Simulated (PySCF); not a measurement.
**AsB2H5: density, localisation and related maps**

The calculation's input:

```
{"job": {"kind": "sp", "xc": "B3LYP", "basis": "def2-TZVP", "d3": "d3bj", "grid": 2}, "charge": 0, "multiplicity": 1}
B     -1.420255     0.395600     0.256408
B     -0.193133    -0.680041     0.092895
As     1.696869    -0.129477     0.506073
H     -1.865748     0.972597    -0.713133
H     -1.897313     0.697273     1.329251
H     -0.316198    -1.853391    -0.176464
H      2.343295    -0.699248    -0.744449
H      1.672260     1.313970     0.031306
```

Command:

```sh
OMP_NUM_THREADS=1 python redox_run.py task.json out
```

Geometry: PBE0-D3(BJ)/def2-SVP.

Theory: PySCF 2.14.0, density-fitted response routines, DFT single point, gas phase, functional B3LYP.

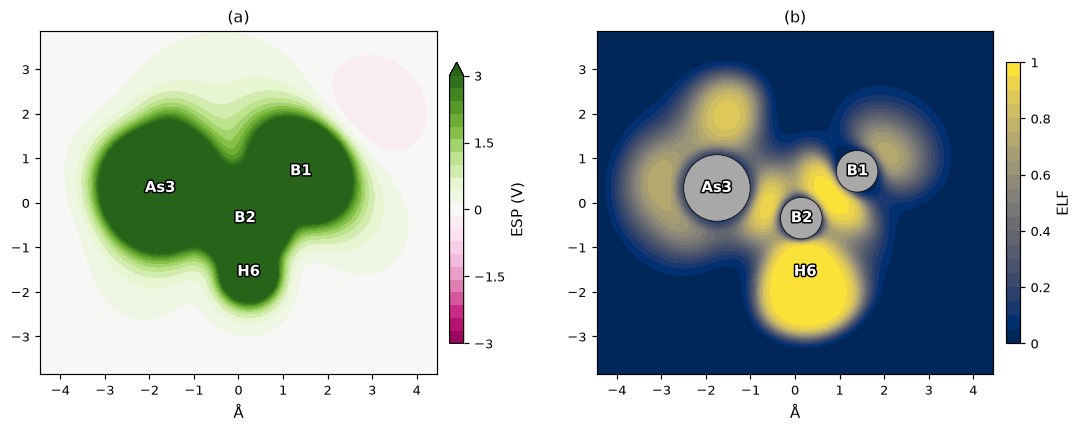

Figure 1. (a) electrostatic potential; (b) electron localisation function on the plane of atoms As3, B2 and H6. Grey discs cover the atomic cores in the ELF map.

Question: What does the map show?

Answer: Atoms in the plane: B, As and H.
B–B (1.64 Å): the ELF peaks at about 1 between the atoms, as expected for a covalent bond.
B–As (2.01 Å): the ELF peaks at about 0.95 between the atoms, as expected for a covalent bond.
B–H (1.21 Å): the ELF climbs to about 1 towards the hydrogen, as it does in any bond to H (a covalent bond by its length).
In this plane, outside the dense part of the molecule, the potential is most negative (−0.4 V) near H4, which lies off the plane.

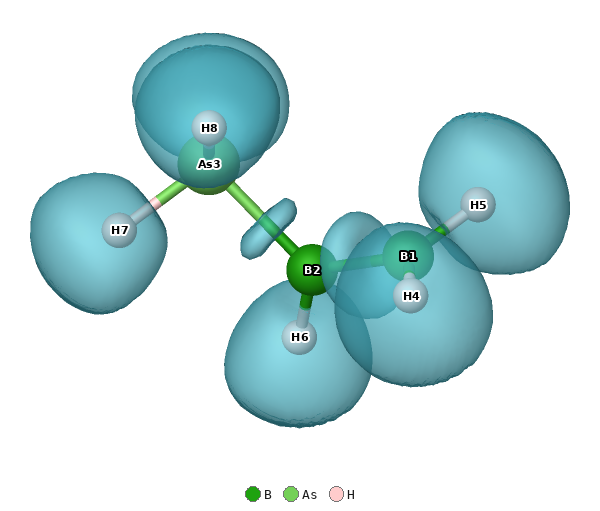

Figure 2. Isosurface of the electron localisation function at 0.85 (cyan), seen at an oblique angle. Only the valence region is drawn (cores and ρ < 0.01 e/Å³ removed).

Question: What do the ELF domains correspond to?

Answer: The ELF exceeds this value in one region between bonded As–B atoms (shared pairs), one region between bonded B–B atoms (shared pairs), five regions around hydrogen nuclei and one lobe on As, pointing away from the bonds (lone pairs).

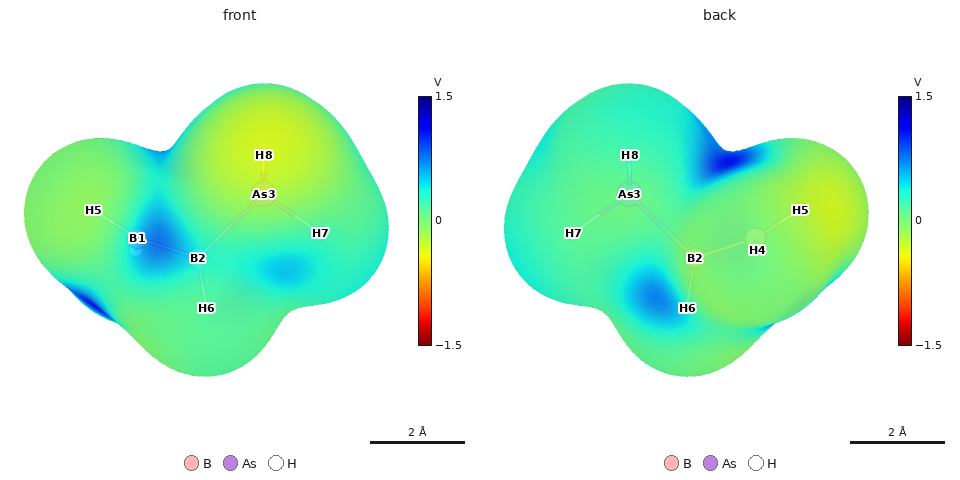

Figure 3. The molecular electrostatic potential painted on the density surface at 0.001 e/bohr³, seen from the front and from behind; the colour scale runs from red (negative) to blue (positive).

Question: Describe the electrostatic potential map.

Answer: The most negative region (about −0.4 V) lies over As3, the most positive (about +1.1 V) over B1.

Question: What dipole moment does the calculation give?

Answer: Its dipole moment is 0.39 D.

Run time: the PySCF run behind this (8 atoms in its input) took 11 s on one thread of AMD EPYC, with a peak memory of 0.56 GiB. The host was shared, so the time is rough.
